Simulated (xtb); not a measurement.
# C3H9AsSi (SMILES [AsH2][SiH2]C1CC1) at GFN1-xTB

Aim: the vertical ionisation energy of C3H9AsSi at GFN1-xTB, from 2 runs. 

The results are computed with xtb 6.7.1.

12 further runs of the same task are left out: 12 set aside as unsound or not needed.

## (1) The molecule

The species is C3H9AsSi (14 atoms), meant as a singlet with charge 0. SMILES: `[AsH2][SiH2]C1CC1`. The shape comes from GFN2-xTB, which is rough for such elements, and wasn't checked as a minimum. This is one conformer, not always the lowest.

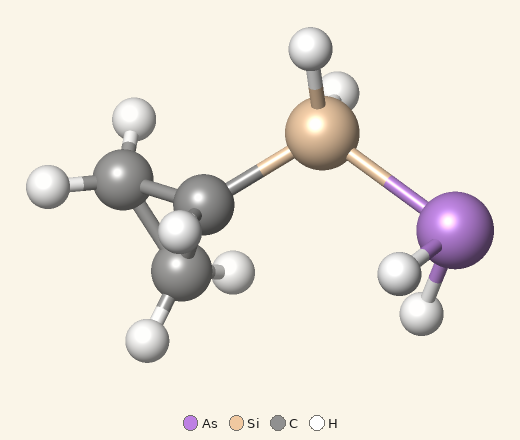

The structure, seen from a chosen angle (arsenic purple, silicon light orange, carbon grey, hydrogen white).

## (2) Energy and gradient at GFN1-xTB

The input, detailed.inp:

```
$chrg 0
$spin 0
$end
```

The input, coord:

```
$coord
     -4.564331097854      2.918681999485      1.538822880544  as
     -1.105244118510      0.355041744295      2.491207052833  si
      1.291060888344      0.323426626230     -0.154239446292  c
      0.804607589343     -1.289983744453     -2.439201789883  c
      2.880660709857     -1.970889861678     -0.656831006397  c
     -2.890921922714      5.010230874220      0.601235263811  h
     -4.723653907421      1.914594920426     -1.110195200956  h
     -1.933832332375     -2.269485486631      2.917378088459  h
      0.172040666386      1.213317555577      4.812206473621  h
      2.202078955765      2.120404992659     -0.539705781193  h
      1.299885909346     -0.558565247917     -4.280343055845  h
     -0.868669304968     -2.462634393829     -2.455680201690  h
      4.810997048901     -1.702303087585     -1.266040914454  h
      2.625302018636     -3.601855788059      0.541387637444  h
$end
```

Launch:

```console
xtb --input detailed.inp --gfn 1 --grad -- coord > out.txt
```

Output:

```text
* xtb version 6.7.1
[...]
          :  # basis functions                  50          :
[...]
          :  # electrons                        30          :
[...]
          :  Hamiltonian                  GFN1-xTB          :
[...]
          :  net charge                          0          :
          :  unpaired electrons                  0          :
[...]
   *** convergence criteria satisfied after 11 iterations ***
[...]
         ::                     SUMMARY                     ::
         :::::::::::::::::::::::::::::::::::::::::::::::::::::
         :: total energy             -15.389043631535 Eh    ::
         :: gradient norm              0.025285095286 Eh/a0 ::
         :: HOMO-LUMO gap              4.924794614679 eV    ::
         ::.................................................::
         :: SCC energy               -15.563523644502 Eh    ::
         :: -> electrostatic           0.003380354172 Eh    ::
         :: repulsion energy           0.180205326360 Eh    ::
         :: dispersion energy         -0.005725313393 Eh    ::
         :: halogen bond corr.         0.000000000000 Eh    ::
         :: add. restraining           0.000000000000 Eh    ::
         :: total charge               0.000000000000 e     ::
         :::::::::::::::::::::::::::::::::::::::::::::::::::::
[...]
        15        2.0000           -0.3905202             -10.6266 (HOMO)
        16                         -0.2095374              -5.7018 (LUMO)
[...]
     #   Z sym  total        # sym  WBO       # sym  WBO       # sym  WBO
 ---------------------------------------------------------------------------
     1  33 as   3.064 --     2 si   1.105     7 h    0.933     6 h    0.931
     2  14 si   4.309 --     1 as   1.105     3 c    1.042     8 h    0.928
                             9 h    0.927
     3   6 c    3.917 --     2 si   1.042    10 h    0.946     5 c    0.933
                             4 c    0.929
     4   6 c    3.958 --     5 c    0.999    11 h    0.981    12 h    0.976
                             3 c    0.929
     5   6 c    3.958 --     4 c    0.999    13 h    0.981    14 h    0.977
                             3 c    0.933
     6   1 h    1.002 --     1 as   0.931
     7   1 h    1.002 --     1 as   0.933
     8   1 h    0.988 --     2 si   0.928
     9   1 h    0.990 --     2 si   0.927
[...]
          | TOTAL ENERGY              -15.389043631535 Eh   |
          | GRADIENT NORM               0.025285095286 Eh/α |
          | HOMO-LUMO GAP               4.924794614679 eV   |
           -------------------------------------------------
[...]
```

Standard error:

```text
normal termination of xtb
```

Wall time 0.047 s (1 thread of Intel Xeon Platinum 8559C (Emerald Rapids), shared host).

## (3) The doublet cation, same level

The input, struc.xyz:

```xyz
14
C3H9AsSi
As    -2.415340     1.544500     0.814310
Si    -0.584870     0.187880     1.318290
C      0.683200     0.171150    -0.081620
C      0.425780    -0.682630    -1.290770
C      1.524380    -1.042950    -0.347580
H     -1.529810     2.651300     0.318160
H     -2.499650     1.013160    -0.587490
H     -1.023340    -1.200960     1.543810
H      0.091040     0.642060     2.546510
H      1.165290     1.122070    -0.285600
H      0.687870    -0.295580    -2.265060
H     -0.459680    -1.303170    -1.299490
H      2.545870    -0.900820    -0.669960
H      1.389250    -1.906020     0.286490
```

Launch:

```console
xtb struc.xyz --gfn 1 --grad -c 1 --uhf 1 > struc.out
```

Output:

```text
* xtb version 6.7.1
[...]
          :  # basis functions                  50          :
[...]
          :  # electrons                        29          :
[...]
          :  Hamiltonian                  GFN1-xTB          :
[...]
          :  net charge                          1          :
          :  unpaired electrons                  1          :
[...]
   *** convergence criteria satisfied after 15 iterations ***
[...]
         ::                     SUMMARY                     ::
         :::::::::::::::::::::::::::::::::::::::::::::::::::::
         :: total energy             -14.890876846914 Eh    ::
         :: gradient norm              0.042636958668 Eh/a0 ::
         :: HOMO-LUMO gap              4.720807624209 eV    ::
         ::.................................................::
         :: SCC energy               -15.065356859887 Eh    ::
         :: -> electrostatic           0.098772916186 Eh    ::
         :: repulsion energy           0.180205326365 Eh    ::
         :: dispersion energy         -0.005725313393 Eh    ::
         :: halogen bond corr.         0.000000000000 Eh    ::
         :: add. restraining           0.000000000000 Eh    ::
         :: total charge               1.000000000001 e     ::
         :::::::::::::::::::::::::::::::::::::::::::::::::::::
[...]
        15        1.0006           -0.6041702             -16.4403 (HOMO)
        16                         -0.4306837             -11.7195 (LUMO)
[...]
     #   Z sym  total        # sym  WBO       # sym  WBO       # sym  WBO
 ---------------------------------------------------------------------------
     1  33 As   2.975 --     7 H    0.928     6 H    0.926     2 Si   0.833
                             3 C    0.108
     2  14 Si   3.990 --     3 C    0.997     8 H    0.892     9 H    0.892
                             1 As   0.833
     3   6 C    3.916 --     2 Si   0.997     4 C    0.934    10 H    0.929
                             5 C    0.879     1 As   0.108
     4   6 C    3.951 --    11 H    0.975     5 C    0.966    12 H    0.960
                             3 C    0.934
     5   6 C    3.949 --    14 H    0.968     4 C    0.966    13 H    0.965
                             3 C    0.879
     6   1 H    0.989 --     1 As   0.926
     7   1 H    0.991 --     1 As   0.928
     8   1 H    0.990 --     2 Si   0.892
[...]
          | TOTAL ENERGY              -14.890876846914 Eh   |
          | GRADIENT NORM               0.042636958668 Eh/α |
          | HOMO-LUMO GAP               4.720807624209 eV   |
           -------------------------------------------------
[...]
```

Standard error:

```text
normal termination of xtb
```

It took 0.051 s on 1 thread of Intel Xeon Platinum 8559C (Emerald Rapids), shared host.

## (4) Summary of results

At GFN1-xTB:

| quantity | value |
| --- | --- |
| singlet C3H9AsSi: total energy | -15.38904 Eh |
| singlet C3H9AsSi: dipole moment | 1.12 D |
| singlet C3H9AsSi: HOMO energy | -10.63 eV |
| singlet C3H9AsSi: LUMO energy | -5.70 eV |
| singlet C3H9AsSi: HOMO–LUMO gap | 4.92 eV |
| singlet C3H9AsSi: dispersion energy | -15.03 kJ/mol |
| singlet C3H9AsSi: largest force on an atom | 0.834 eV/Å |
| doublet cation: total energy | -14.89088 Eh |
| doublet cation: HOMO energy (partly filled) | -16.44 eV |
| doublet cation: LUMO energy | -11.72 eV |
| doublet cation: dispersion energy | -15.03 kJ/mol |
| doublet cation: largest force on an atom | 1.235 eV/Å |
| vertical ionisation energy (to the doublet cation) | 13.556 eV |

**Reading.** The vertical ionisation energy comes to 13.56 eV (1308 kJ/mol). The largest force (singlet C3H9AsSi) is 0.83 eV/Å: the shape isn't a stationary point for this species at this level. xTB total energies overstate such differences by several eV unless an empirical shift is taken off; none is applied here.
